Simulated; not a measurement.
## Geometry relaxation of AlOF

System: AlOF.
Method: r2SCAN/def2-SVP, RKS.

Figures and captions count atoms from 1; the log counts them from 0 in places.

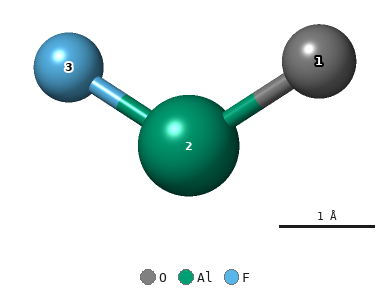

Fig. 1: The input geometry (ball-and-stick view, seen at an oblique angle; atoms are numbered from 1 in the order of the input). Sticks mark near contacts.

### Summary

| quantity | value |
| --- | --- |
| outcome | converged |
| total energy | −417.216408 hartree |
| basis functions | 46 |
| largest force | 0.000 eV/Å |
| SCF solution under orbital rotations | stable |
| dipole moment | 2.77 D |
| hardware | 1 thread of Arm Neoverse V2, 112 GiB of memory available, shared host |
| wall time | 15 s |
| peak memory | 0.11 GiB |

### Input
```yaml
crystal:
  periodic: [false, false, false]
  atoms:
    - {symbol: O, position_ang: [0.993300, 0.591700, 1.294800]}
    - {symbol: Al, position_ang: [0.061900, -0.095200, 0.016700]}
    - {symbol: F, position_ang: [0.278100, -1.671200, -0.348900]}
basis:
  gaussian:
    orbitals: def2-SVP
hamiltonian:
  xc: r2scan
relax: {}
```

Run as:
```bash
dft run job.yaml --threads 1 --pin off --max-ram 3480MiB --events-out events.jsonl --progress --plain --runs-dir runs
```

### Log
```
The last accepted step is kept in runs//last_step.txt (removed where the run ends without a failure and the disk answers)
Functional definition: r2SCAN
  name "r2SCAN"
  parameter k0 = 0.174
  parameter k1 = 0.065
  parameter a1 = 4.9479
  exchange = r2scan_x(k0 = k0, k1 = k1, a1 = a1)
  correlation = r2scan_c
484 factors; their error is unknown
mean field evaluation 1: about -11337.9432 eV, gradient 7.9e1 eV
mean field evaluation 2: about -11146.8307 eV, gradient 1.9e2 eV
mean field evaluation 4: about -11350.7290 eV, gradient 2.1e1 eV
mean field evaluation 8: about -11351.9413 eV, gradient 2.0e0 eV
mean field evaluation 16: about -11351.9229 eV, gradient 1.5e-4 eV
mean field evaluation 32: about -11343.8681 eV, gradient 1.9e0 eV
mean field -11351.92290230 eV, -417.1754720499 hartree, gradient 3.5e-5 eV, S^2 0.000000; 4 other end points of the search recorded, 0 dependent functions left out
the calculation of the forces begins
reference -11351.92291159 eV, -417.1754723913 hartree; 15, 15 occupied and 31, 31 virtual orbitals, 484 factors
relax step   1: F+E_penalty+E_count = -11351.92290230 eV  Δ(F+E_penalty+E_count) = +0.000e0 eV  max|allowed force component| = 3.257e0 eV/Å  Δτ_max = 0.0000 Å  (142 SCF iters, accepted)
these checks for a lower state are left out or cut short: starts, cluster_reference, orbital_swaps, neighbouring_geometries, increment
484 factors; their error is unknown
mean field -11352.34306641 eV, -417.1909127960 hartree, gradient 1.2e-5 eV, S^2 0.000000; 0 other end points of the search recorded, 0 dependent functions left out
the calculation of the forces begins
reference -11352.34307579 eV, -417.1909131409 hartree; 15, 15 occupied and 31, 31 virtual orbitals, 484 factors
relax step   2: F+E_penalty+E_count = -11352.34306641 eV  Δ(F+E_penalty+E_count) = -4.202e-1 eV  max|allowed force component| = 2.299e0 eV/Å  Δτ_max = 0.0994 Å  (34 SCF iters, accepted)
these checks for a lower state are left out or cut short: starts, cluster_reference, orbital_swaps, neighbouring_geometries, increment
484 factors; their error is unknown
mean field evaluation 64: about -11352.7122 eV, gradient 2.7e-4 eV
mean field -11352.71221643 eV, -417.2044788091 hartree, gradient 2.2e-5 eV, S^2 0.000000; 0 other end points of the search recorded, 0 dependent functions left out
the calculation of the forces begins
reference -11352.71222579 eV, -417.2044791532 hartree; 15, 15 occupied and 31, 31 virtual orbitals, 484 factors
relax step   3: F+E_penalty+E_count = -11352.71221643 eV  Δ(F+E_penalty+E_count) = -3.692e-1 eV  max|allowed force component| = 2.913e0 eV/Å  Δτ_max = 0.1983 Å  (32 SCF iters, accepted)
these checks for a lower state are left out or cut short: starts, cluster_reference, orbital_swaps, neighbouring_geometries, increment
484 factors; their error is unknown
mean field -11353.01106359 eV, -417.2154612396 hartree, gradient 1.3e-5 eV, S^2 0.000000; 0 other end points of the search recorded, 0 dependent functions left out
the calculation of the forces begins
reference -11353.01107286 eV, -417.2154615804 hartree; 15, 15 occupied and 31, 31 virtual orbitals, 484 factors
relax step   4: F+E_penalty+E_count = -11353.01106359 eV  Δ(F+E_penalty+E_count) = -2.988e-1 eV  max|allowed force component| = 7.823e-1 eV/Å  Δτ_max = 0.2000 Å  (33 SCF iters, accepted)
these checks for a lower state are left out or cut short: starts, cluster_reference, orbital_swaps, neighbouring_geometries, increment
484 factors; their error is unknown
mean field -11353.03667757 eV, -417.2164025360 hartree, gradient 2.0e-5 eV, S^2 0.000000; 0 other end points of the search recorded, 0 dependent functions left out
the calculation of the forces begins
reference -11353.03668676 eV, -417.2164028737 hartree; 15, 15 occupied and 31, 31 virtual orbitals, 484 factors
relax step   5: F+E_penalty+E_count = -11353.03667757 eV  Δ(F+E_penalty+E_count) = -2.561e-2 eV  max|allowed force component| = 3.172e-2 eV/Å  Δτ_max = 0.0895 Å  (28 SCF iters, accepted)
these checks for a lower state are left out or cut short: starts, cluster_reference, orbital_swaps, neighbouring_geometries, increment
484 factors; their error is unknown
mean field -11353.03679417 eV, -417.2164068211 hartree, gradient 1.5e-5 eV, S^2 0.000000; 0 other end points of the search recorded, 0 dependent functions left out
the calculation of the forces begins
reference -11353.03680336 eV, -417.2164071589 hartree; 15, 15 occupied and 31, 31 virtual orbitals, 484 factors
relax step   6: F+E_penalty+E_count = -11353.03679417 eV  Δ(F+E_penalty+E_count) = -1.166e-4 eV  max|allowed force component| = 1.524e-2 eV/Å  Δτ_max = 0.0078 Å  (27 SCF iters, accepted)
these checks for a lower state are left out or cut short: starts, cluster_reference, orbital_swaps, neighbouring_geometries, increment
484 factors; their error is unknown
mean field evaluation 96: about -11353.0368 eV, gradient 1.1e-4 eV
mean field -11353.03680518 eV, -417.2164072256 hartree, gradient 1.6e-5 eV, S^2 0.000000; 0 other end points of the search recorded, 0 dependent functions left out
the calculation of the forces begins
reference -11353.03681437 eV, -417.2164075634 hartree; 15, 15 occupied and 31, 31 virtual orbitals, 484 factors
relax step   7: F+E_penalty+E_count = -11353.03680518 eV  Δ(F+E_penalty+E_count) = -1.101e-5 eV  max|allowed force component| = 1.787e-4 eV/Å  Δτ_max = 0.0012 Å  (22 SCF iters, accepted)
```

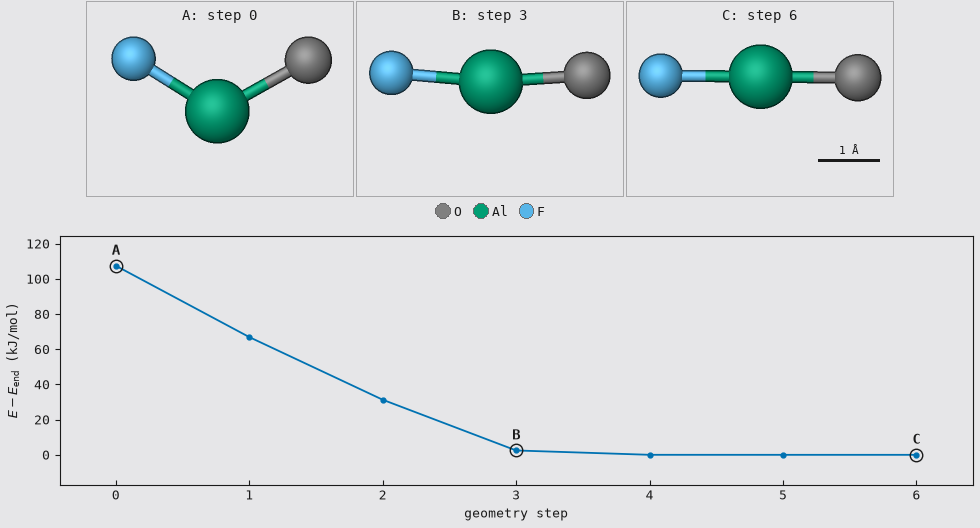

Fig. 2: Frames of the relaxation (ball-and-stick view, seen on its broad side) above the curves, on which the letters mark them (the first geometry is step 0 here and step 1 in the log).

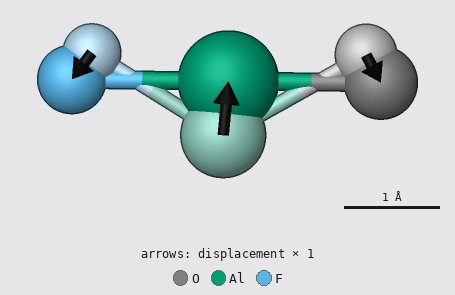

Fig. 3: Start (faint) and end (solid) with the displacements as black arrows, at true length (ball-and-stick view, seen on its broad side). The two geometries are laid on each other by the best rigid fit. Over 6 geometry steps the energy falls by 107.5 kJ/mol. Largest force component: 3.3 eV/Å at the start, 0.00018 eV/Å at the end. The largest move after the best rigid fit is that of Al2, 0.57 Å. Largest moves by element: Al 0.57 Å, F 0.35 Å, O 0.33 Å. Distances before and after: O1–Al2 1.724 → 1.605 Å, Al2–F3 1.632 → 1.648 Å. Among the angles that change: O1–Al2–F3 118.6° → 180.0°. (Atoms are counted from 1 in the order of the input.)

```
484 factors; their error is unknown
mean field -11353.03680518 eV, -417.2164072256 hartree, gradient 1.6e-5 eV, S^2 0.000000; 1 other end points of the search recorded, 0 dependent functions left out
the calculation of the forces begins
reference -11353.03681437 eV, -417.2164075634 hartree; 15, 15 occupied and 31, 31 virtual orbitals, 484 factors
Total energy: -11353.03681437 eV, -417.2164075634 hartree
Atom 0 at     0.835756     0.886314     1.235382 Å, force     0.000022     0.000111     0.000067 eV/Å
Atom 1 at     0.447907    -0.380153     0.329012 Å, force    -0.000032    -0.000179    -0.000103 eV/Å
Atom 2 at     0.049636    -1.680862    -0.601794 Å, force     0.000009     0.000068     0.000036 eV/Å
Dipole moment:    -0.139465    -0.455314    -0.325884 e Å
```

### Trajectory as extended XYZ (Å, eV, eV/Å), 7 frames, from step=1 to step=7
```
3
Properties=species:S:1:pos:R:3:forces:R:3 step=1 energy=-11351.92290
O     0.9933    0.5917    1.2948   -1.9850  -0.1972  -2.2406
Al    0.0619   -0.0952    0.0167    2.6153   1.0599   3.2573
F     0.2781   -1.6712   -0.3489   -0.6303  -0.8627  -1.0167
3
Properties=species:S:1:pos:R:3:forces:R:3 step=2 energy=-11352.34307
O     0.9712    0.6633    1.2981   -1.4427  -0.2802  -1.6806
Al    0.1310   -0.1313    0.0783    2.0235   0.2407   2.2991
F     0.2310   -1.7067   -0.4138   -0.5808   0.0395  -0.6184
3
Properties=species:S:1:pos:R:3:forces:R:3 step=3 energy=-11352.71222
O     0.9073    0.7358    1.2560    0.9816   2.3566   1.9701
Al    0.2691   -0.2013    0.2022   -0.6356  -2.9129  -1.8049
F     0.1569   -1.7092   -0.4956   -0.3460   0.5563  -0.1651
3
Properties=species:S:1:pos:R:3:forces:R:3 step=4 energy=-11353.01106
O     0.8600    0.8505    1.2482    0.1255   0.6769   0.3953
Al    0.3950   -0.3290    0.2908   -0.0280  -0.7823  -0.3291
F     0.0783   -1.6962   -0.5764   -0.0975   0.1054  -0.0662
3
Properties=species:S:1:pos:R:3:forces:R:3 step=5 energy=-11353.03668
O     0.8335    0.8881    1.2336    0.0129   0.0090   0.0175
Al    0.4523   -0.3836    0.3325   -0.0244  -0.0135  -0.0317
F     0.0475   -1.6791   -0.6035    0.0114   0.0045   0.0142
3
Properties=species:S:1:pos:R:3:forces:R:3 step=6 energy=-11353.03679
O     0.8361    0.8857    1.2355   -0.0002   0.0056   0.0019
Al    0.4471   -0.3796    0.3283    0.0067   0.0097   0.0110
F     0.0501   -1.6808   -0.6012   -0.0065  -0.0152  -0.0129
3
Properties=species:S:1:pos:R:3:forces:R:3 step=7 energy=-11353.03680
O     0.8358    0.8863    1.2354    0.0000   0.0001   0.0001
Al    0.4479   -0.3802    0.3290    0.0000  -0.0002  -0.0001
F     0.0496   -1.6809   -0.6018    0.0000   0.0001   0.0000
```
